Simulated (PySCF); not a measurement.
**C₄H₆O₃SSi: runs on many settings**

Aim: see how C₄H₆O₃SSi (`O=S(=O)(O)C1=CC=C[SiH2]1`) answers to the choice of functional, basis, grid and SCF options, and what happens with inputs that are wrong on purpose.

Computed with PySCF 2.14.0, with density-fitted response routines of our own, on a single molecule, in the gas phase or a continuum. Atoms count from 0, in the outputs and in this text.

## 1. Starting geometry

15 atoms, charge 0, multiplicity 1; geometry from: GFN2-xTB.

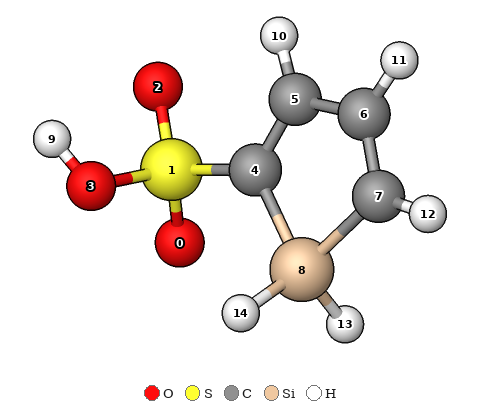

The starting geometry (oxygen red, sulfur yellow, carbon grey, silicon light orange, hydrogen white), atoms numbered.

## 2. Nuclear shieldings: HF/6-311G**

Job settings and geometry (Å):

```
{"job": {"kind": "nmr", "xc": "HF", "basis": "6-311G**", "pop": false, "grid": 4}, "charge": 0, "multiplicity": 1}
O     -2.332642    -1.629444    -0.139350
S     -1.983225    -0.267213    -0.384588
O     -2.477088     0.383672    -1.562788
O     -2.497504     0.622077     0.876034
C     -0.266612    -0.091321    -0.199111
C      0.480982     0.702186    -0.964207
C      1.903300     0.699274    -0.638055
C      2.270999    -0.100191     0.373649
Si     0.758364    -1.014391     1.075795
H     -3.056779     1.324211     0.542057
H      0.087080     1.301854    -1.770510
H      2.581417     1.320237    -1.204779
H      3.297497    -0.172199     0.691803
H      0.802930    -2.453070     0.839507
H      0.426869    -0.617691     2.442631
```

With the program's defaults for keys left out, this is: GIAO HF/6-311G** NMR shielding, non-relativistic, gas phase.

On the command line:

```sh
$ OMP_NUM_THREADS=1 python probes_run.py task.json out
```

One launch serves the whole session: the jobs run in the order shown.

Standard output:

```text
final grid: 351072 points
cycle   1  E = -1065.7394680943  dE =  3.020e+00  |g| = 1.081e+00  |ddm| = 3.566e+00
cycle   2  E = -1065.9004530574  dE = -1.610e-01  |g| = 7.432e-01  |ddm| = 1.415e+00
cycle   3  E = -1065.9959299624  dE = -9.548e-02  |g| = 1.068e-01  |ddm| = 6.310e-01
cycle   4  E = -1065.9993736150  dE = -3.444e-03  |g| = 3.924e-02  |ddm| = 1.464e-01
cycle   5  E = -1065.9997860066  dE = -4.124e-04  |g| = 9.022e-03  |ddm| = 4.837e-02
cycle   6  E = -1065.9998220243  dE = -3.602e-05  |g| = 2.905e-03  |ddm| = 1.230e-02
cycle   7  E = -1065.9998286492  dE = -6.625e-06  |g| = 1.382e-03  |ddm| = 5.463e-03
cycle   8  E = -1065.9998301407  dE = -1.492e-06  |g| = 5.731e-04  |ddm| = 2.586e-03
cycle   9  E = -1065.9998305691  dE = -4.284e-07  |g| = 3.113e-04  |ddm| = 1.489e-03
cycle  10  E = -1065.9998306686  dE = -9.947e-08  |g| = 1.295e-04  |ddm| = 7.648e-04
cycle  11  E = -1065.9998306881  dE = -1.957e-08  |g| = 4.745e-05  |ddm| = 3.954e-04
cycle  12  E = -1065.9998306900  dE = -1.815e-09  |g| = 1.621e-05  |ddm| = 1.059e-04
cycle  13  E = -1065.9998306902  dE = -2.028e-10  |g| = 4.389e-06  |ddm| = 4.516e-05
converged SCF energy = -1065.9998306902

GIAO shielding tensors (ppm)
atom      isotropic    diamagn.    paramagn.     s11        s22        s33       span
  0 O      140.479     394.513    -254.034    106.679    139.179    175.581     68.902
  1 S      212.130    1044.508    -832.378     85.098    189.323    361.970    276.872
  2 O      164.090     393.979    -229.889    112.413    176.565    203.291     90.878
  3 O      152.701     395.013    -242.312     61.838     90.635    305.628    243.790
  4 C       60.095     269.552    -209.456    -32.621     78.980    133.926    166.547
  5 C       32.785     253.336    -220.551    -96.879     36.711    158.522    255.401
  6 C       47.568     253.343    -205.775    -89.614     73.925    158.392    248.006
  7 C       47.440     260.277    -212.836    -85.912     46.468    181.765    267.677
  8 Si     430.566     877.414    -446.848    395.792    428.635    467.270     71.477
  9 H       27.967      30.410      -2.443     22.266     23.337     38.298     16.033
 10 H       24.593      32.855      -8.262     20.743     23.172     29.865      9.123
 11 H       25.314      30.565      -5.251     23.114     23.640     29.189      6.075
 12 H       25.573      30.623      -5.050     23.828     25.469     27.423      3.594
 13 H       27.759      29.708      -1.949     23.975     26.190     33.110      9.134
 14 H       27.758      29.743      -1.985     24.065     26.334     32.877      8.812
```

Wall time 28 s (1 thread of Arm Neoverse V1, shared host); peak memory 0.88 GiB.

Shifts follow as δ = σ(reference) − σ, with reference shieldings (ppm) from runs at the same level and on the same kind of geometry: ¹H TMS 32.50, ¹³C TMS 196.1, ²⁹Si TMS 396.3, ¹⁷O H2O 342.2. The references are single molecules in the gas phase, so shifts against H2O, NH3, PH3, H3PO4 or CFCl3 are not on the usual liquid scales and can be off by tens of ppm. Atoms listed in one row are averaged.

| atoms | environment | σ (ppm) | δ (ppm) |
| --- | --- | --- | --- |
| C5 | alkene CH | 32.8 | 163.3 |
| C7 | alkene CH | 47.4 | 148.6 |
| C6 | alkene CH | 47.6 | 148.5 |
| C4 | fully substituted alkene carbon | 60.1 | 136.0 |
| H10 | hydrogen on an alkene CH | 24.59 | 7.90 |
| H11 | hydrogen on an alkene CH | 25.31 | 7.18 |
| H12 | hydrogen on an alkene CH | 25.57 | 6.92 |
| H13, H14 | hydrogen on a silicon bonded to 2 C, in a 5-membered ring | 27.76 | 4.74 |
| H9 | hydrogen on an oxygen bonded to S | 27.97 | 4.53 |
| O0, O2 | S=O oxygen | 152.3 | 189.9 |
| O3 | oxygen bonded to S, H | 152.7 | 189.5 |
| S1 | sulfonyl sulfur | 212 | – |
| Si8 | silicon bonded to 2 C, 2 H, in a 5-membered ring | 430.6 | -34.3 |

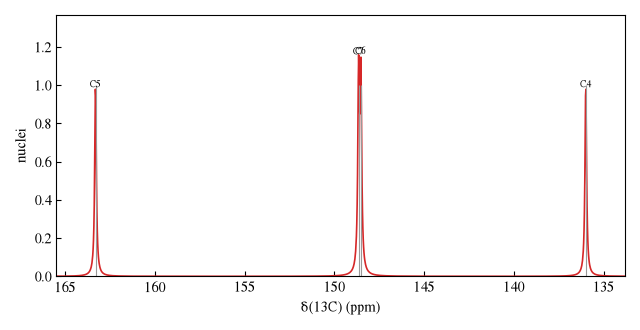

¹³C lines at the computed shifts, without couplings. Lines are broadened to a width of 0.11 ppm (Lorentzian).

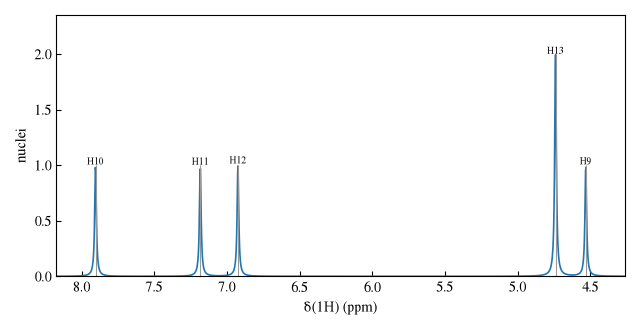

¹H lines at the computed shifts, without couplings. Lines are broadened to a width of 0.01 ppm (Lorentzian).

Ring of atoms C4, C5, C6, C7, Si8: NICS(0) 0.3, NICS(1) -1.8, NICS(1)zz 2.6 ppm (means of both faces).

The fields below are evaluated on a grid from the run's orbitals.

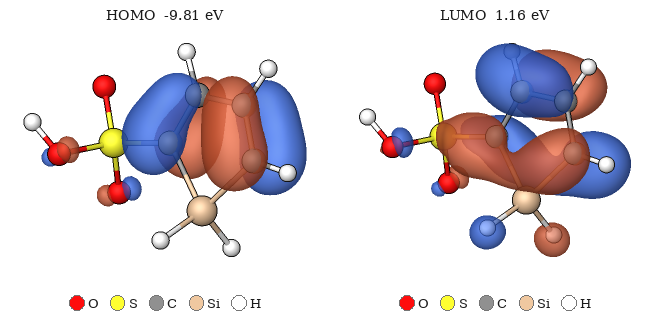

HF/6-311G** orbitals near the gap, drawn at the value that encloses 70 % of each; the two colours are the two signs.

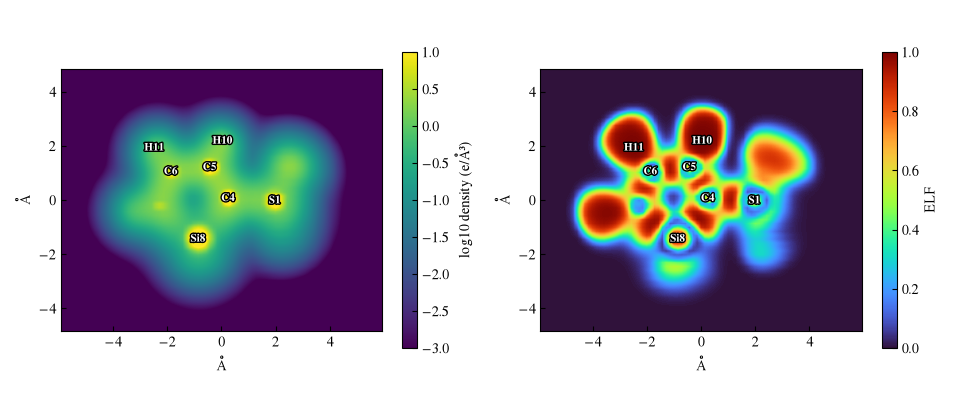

Density (left) and ELF (right) in a plane through or near 7 of the atoms.

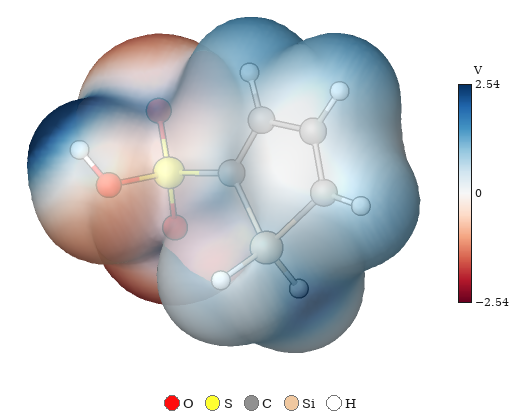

Electrostatic potential on the surface of density 0.002 e/bohr³; red is low, blue high. It runs from -1.99 V near O0 to 2.54 V near H9.

## 3. Nuclear shieldings: BHandHLYP/pcseg-1

Same as in step 2 but for these lines:

```diff
@@ -1,2 +1,2 @@
-{"job": {"kind": "nmr", "xc": "HF", "basis": "6-311G**", "pop": false, "grid": 4}, "charge": 0, "multiplicity": 1}
+{"job": {"kind": "nmr", "xc": "BHandHLYP", "basis": "pcseg-1", "pop": true}, "charge": 0, "multiplicity": 1}
 O     -2.332642    -1.629444    -0.139350
```

Method: GIAO BHandHLYP/pcseg-1 NMR shielding, non-relativistic, gas phase.

Standard output:

```text
coarse grid: 14576 points
cycle   1  E = -1068.6519757019  dE =  2.498e+00  |g| = 1.073e+00  |ddm| = 4.519e+00
cycle   2  E = -1068.5343336549  dE =  1.176e-01  |g| = 1.370e+00  |ddm| = 2.199e+00
cycle   3  E = -1068.8773124219  dE = -3.430e-01  |g| = 1.450e-01  |ddm| = 1.314e+00
cycle   4  E = -1068.8810716576  dE = -3.759e-03  |g| = 6.667e-02  |ddm| = 1.834e-01
cycle   5  E = -1068.8820113920  dE = -9.397e-04  |g| = 9.966e-03  |ddm| = 6.743e-02
cycle   6  E = -1068.8820347592  dE = -2.337e-05  |g| = 3.663e-03  |ddm| = 1.507e-02
cycle   7  E = -1068.8820385350  dE = -3.776e-06  |g| = 9.885e-04  |ddm| = 5.061e-03
final grid: 134360 points
cycle   8  E = -1068.9451450810  dE = -1.039e-05  |g| = 2.670e-03  |ddm| = 1.277e-02
cycle   9  E = -1068.9451449032  dE =  1.778e-07  |g| = 2.912e-03  |ddm| = 6.073e-03
cycle  10  E = -1068.9451470611  dE = -2.158e-06  |g| = 3.660e-04  |ddm| = 3.247e-03
cycle  11  E = -1068.9451470897  dE = -2.863e-08  |g| = 1.497e-04  |ddm| = 4.886e-04
cycle  12  E = -1068.9451470953  dE = -5.607e-09  |g| = 4.530e-05  |ddm| = 1.922e-04
cycle  13  E = -1068.9451470958  dE = -4.447e-10  |g| = 1.512e-05  |ddm| = 6.027e-05
converged SCF energy = -1068.9451470958

GIAO shielding tensors (ppm)
atom      isotropic    diamagn.    paramagn.     s11        s22        s33       span
  0 O      121.190     394.603    -273.412     90.080    116.812    156.678     66.598
  1 S      184.540    1050.653    -866.113     46.699    155.269    351.650    304.951
  2 O      149.666     395.522    -245.856    103.683    164.402    180.915     77.232
  3 O      136.079     393.725    -257.646     40.984     72.588    294.665    253.681
  4 C       47.619     270.423    -222.804    -29.732     51.895    120.696    150.428
  5 C       36.977     255.288    -218.311    -74.734     30.506    155.159    229.893
  6 C       45.699     255.202    -209.502    -76.428     57.731    155.795    232.223
  7 C       47.352     260.717    -213.365    -71.619     36.060    177.614    249.233
  8 Si     397.016     881.869    -484.853    360.990    395.984    434.074     73.083
  9 H       27.422      30.401      -2.979     22.206     23.196     36.864     14.658
 10 H       24.518      33.643      -9.125     21.064     23.179     29.310      8.247
 11 H       24.915      30.587      -5.672     23.100     23.415     28.231      5.131
 12 H       25.156      30.132      -4.976     23.821     24.978     26.669      2.847
 13 H       27.403      30.172      -2.769     23.553     25.907     32.749      9.197
 14 H       27.378      30.254      -2.877     23.667     26.014     32.451      8.784
```

It took 22 s on 1 thread of Arm Neoverse V1, shared host; peak memory 0.78 GiB.

In short: δ C5 159.9, C6 151.2, C7 149.6, C4 149.3, H10 7.54, H11 7.14 ppm.

## 4. TDDFT and polarisability: PBE0/6-311G** in cyclohexane

Same as in step 3 but for these lines:

```diff
@@ -1,2 +1,2 @@
-{"job": {"kind": "nmr", "xc": "BHandHLYP", "basis": "pcseg-1", "pop": true}, "charge": 0, "multiplicity": 1}
+{"job": {"kind": "uv", "xc": "PBE0", "basis": "6-311G**", "solvent": "cyclohexane", "nstates": 12, "ntriplets": 2, "tda": true}, "charge": 0, "multiplicity": 1}
 O     -2.332642    -1.629444    -0.139350
```

Level: TDA PBE0/6-311G**, vertical, IEF-PCM cyclohexane (non-equilibrium linear response), core orbitals frozen in the response.

Standard output:

```text
coarse grid: 14576 points
cycle   1  E = -1068.4343362222  dE =  2.280e+00  |g| = 1.268e+00  |ddm| = 3.672e+00
cycle   2  E = -1067.9563358875  dE =  4.780e-01  |g| = 2.080e+00  |ddm| = 2.675e+00
cycle   3  E = -1068.6958605992  dE = -7.395e-01  |g| = 2.659e-01  |ddm| = 1.978e+00
cycle   4  E = -1068.7093374014  dE = -1.348e-02  |g| = 9.993e-02  |ddm| = 2.876e-01
cycle   5  E = -1068.7112582583  dE = -1.921e-03  |g| = 2.433e-02  |ddm| = 7.724e-02
cycle   6  E = -1068.7113954250  dE = -1.372e-04  |g| = 5.885e-03  |ddm| = 2.294e-02
cycle   7  E = -1068.7114037521  dE = -8.327e-06  |g| = 2.116e-03  |ddm| = 7.381e-03
final grid: 134360 points
cycle   8  E = -1068.7263478638  dE = -3.930e-05  |g| = 1.199e-02  |ddm| = 2.835e-02
cycle   9  E = -1068.7263184068  dE =  2.946e-05  |g| = 1.609e-02  |ddm| = 2.442e-02
cycle  10  E = -1068.7263751675  dE = -5.676e-05  |g| = 2.318e-03  |ddm| = 1.577e-02
cycle  11  E = -1068.7263760820  dE = -9.145e-07  |g| = 6.937e-04  |ddm| = 2.101e-03
cycle  12  E = -1068.7263761749  dE = -9.284e-08  |g| = 1.984e-04  |ddm| = 6.504e-04
cycle  13  E = -1068.7263761815  dE = -6.607e-09  |g| = 5.743e-05  |ddm| = 1.766e-04
cycle  14  E = -1068.7263761821  dE = -5.975e-10  |g| = 1.694e-05  |ddm| = 5.214e-05
converged SCF energy = -1068.7263761821

Static polarisability (au): isotropic 98.501, principal 67.847 109.777 117.879

Singlet excitations
state   eV       nm        f      main configurations
  1   4.5204    274.3   0.20597   H->L 0.95
  2   5.1571    240.4   0.00066   H-1->L 0.72, H-2->L 0.22
  3   5.5858    222.0   0.00120   H-2->L 0.71, H-1->L 0.18, H-3->L 0.09
  4   5.8208    213.0   0.00734   H-3->L 0.61, H-4->L 0.20, H-1->L 0.08
  5   6.2421    198.6   0.01716   H-5->L 0.43, H-4->L 0.28, H-3->L 0.23
  6   6.4439    192.4   0.07233   H-5->L 0.38, H-4->L 0.36, H->L+2 0.12
  7   6.4988    190.8   0.00353   H->L+1 0.96
  8   6.7310    184.2   0.01673   H-6->L 0.87
  9   6.9488    178.4   0.00334   H-7->L 0.83
 10   7.0480    175.9   0.00471   H->L+3 0.61, H->L+2 0.36
 11   7.3802    168.0   0.05602   H-8->L 0.66, H->L+2 0.09
 12   7.4732    165.9   0.07053   H->L+2 0.20, H-8->L 0.19, H-9->L 0.18

Triplet excitations (Tamm-Dancoff, eV): 2.5836 4.7182
```

Wall time 35 s (1 thread of Arm Neoverse V1, shared host); peak memory 1 GiB.

The orbitals next to the gap, with their largest atomic shares:

| orbital | eV | atoms |
| --- | --- | --- |
| HOMO−3 | -9.46 | O0 35 %, C7 11 %, C6 10 % |
| HOMO−2 | -9.08 | O2 40 %, O3 14 %, C4 12 % |
| HOMO−1 | -8.87 | O2 38 %, O0 27 %, C7 8 % |
| HOMO | -7.46 | C7 32 %, C4 28 %, C6 19 % |
| LUMO | -2.34 | C7 24 %, C5 24 %, C4 21 % |
| LUMO+1 | 0.33 | Si8 70 %, C4 9 %, C7 8 % |
| LUMO+2 | 0.84 | Si8 22 %, C6 19 %, C5 12 % |

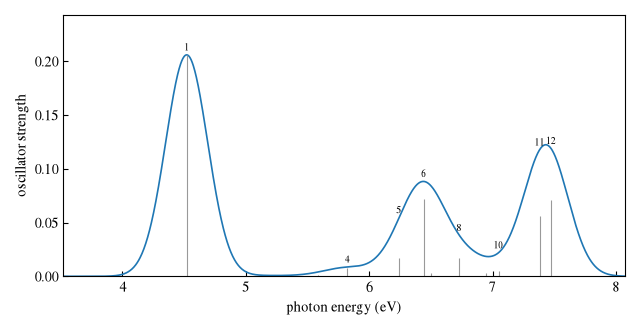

Absorption spectrum from the 12 singlet states computed; above the last one it falls off for lack of states. Lines are broadened to a width of 0.40 eV (Gaussian).

Ground-state properties from the same run:

| property | computed |
| --- | --- |
| dipole moment (D) | 5.24 |
| polarisability (Å³) | 14.60 |
| HOMO–LUMO gap (eV) | 5.11 |
| −ε(HOMO) (eV) | 7.46 |

(Continued in part 2 of 2.)
